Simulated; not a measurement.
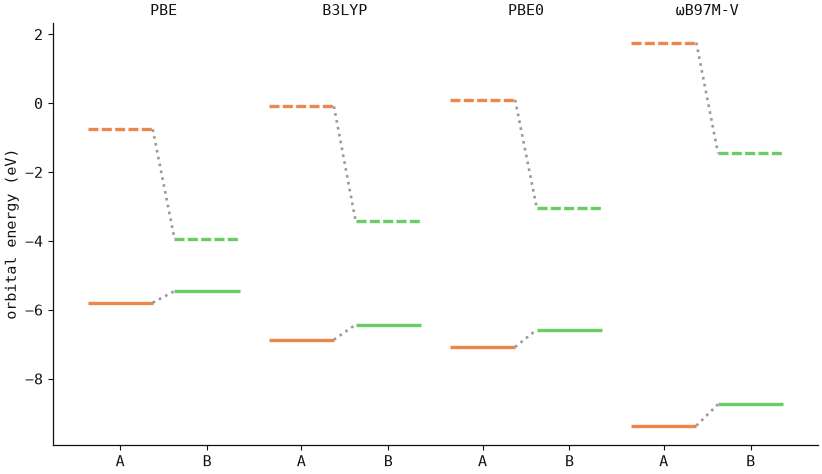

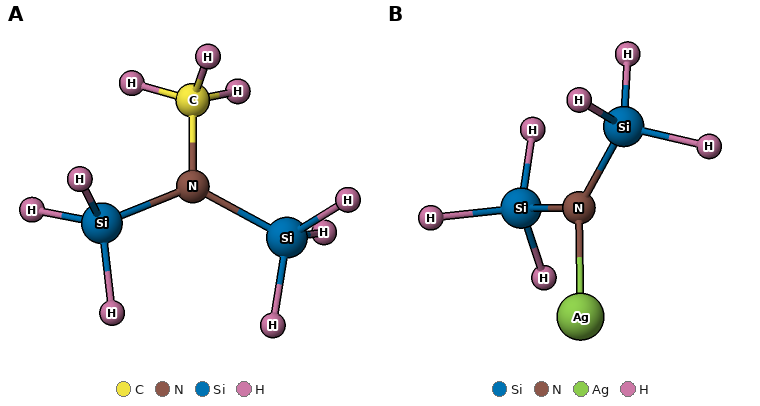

One change: A, CH₉NSi₂ (SMILES CN([SiH3])[SiH3]), becomes B, AgSi₂NH₆ (SMILES [SiH3][N]([SiH3])[Ag]). CH₃ on N is replaced by Ag. HOMO (solid) and LUMO (dashed) computed in def2-TZVPP at PBE0-D4/def2-TZVP geometries, both minima by their frequencies, gas phase. Empty levels above zero depend strongly on the basis.

What does the change do to HOMO and LUMO?

PBE: the HOMO rises by 0.34 eV, the LUMO falls by 3.18 eV, and the separation goes from 5.03 to 1.52 eV. B3LYP: the HOMO rises by 0.44 eV, the LUMO falls by 3.34 eV, and the separation goes from 6.78 to 3.00 eV. PBE0: the HOMO rises by 0.51 eV, the LUMO falls by 3.15 eV, and the separation goes from 7.18 to 3.52 eV. ωB97M-V: the HOMO rises by 0.62 eV, the LUMO falls by 3.22 eV, and the separation goes from 11.12 to 7.28 eV.

Do the functionals agree on the effect?

They agree on the direction for both levels; the HOMO shift lies between 0.34 and 0.62 eV and the LUMO shift between −3.34 and −3.15 eV, while the separations themselves differ by up to 6.1 eV between functionals.

Known limits of this run: core potentials past krypton.
